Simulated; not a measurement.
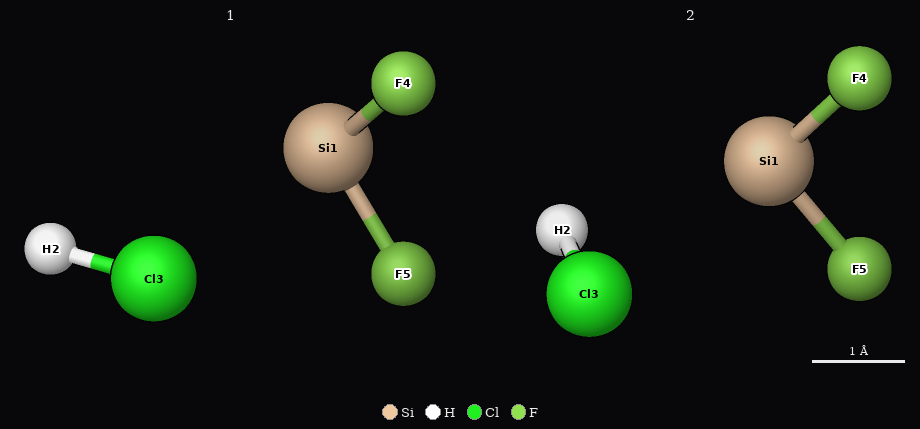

Two geometries of SiHClF2, drawn at one scale. One is the start of a relaxation, the other its converged end. The picture is a ball-and-stick view, seen at a tilt.

Theory: RKS PBE0-D4/6-31G* in the program. Settings: no spin polarisation; force threshold 0.03 eV/Å; at most 50 steps.

Which of the two is the end point?

Structure 1 is the relaxed one. The run was meant to prepare an end point of a later path (reaction) calculation, from a guessed geometry; whether the relaxed structure still is that end point isn't judged here. H2 moves most after the best rigid fit: 0.68 Å. Largest moves by element: H 0.68 Å, Cl 0.41 Å, Si 0.34 Å, F 0.11 Å. Some distances before and after: Si1–Cl3 3.333 → 3.265 Å, H2–Cl3 1.331 → 1.285 Å. After 9 accepted moves (11 points after the start) the energy has fallen by 0.098 eV. Largest force component: 1 eV/Å at the start, 0.0024 eV/Å at the end. The line search rejected the trial steps at points 7, 10 of the run, counted from 0. The forces were under the threshold at step 8 (counted from 0), but the run went on from there. The run took 33 s on 1 thread of Arm Neoverse V1, on a shared host, peak memory 0.13 GiB.

Limits of the set-up: the start holds two separate molecules, 2.7 Å apart at their closest, whose relative position is a soft coordinate.
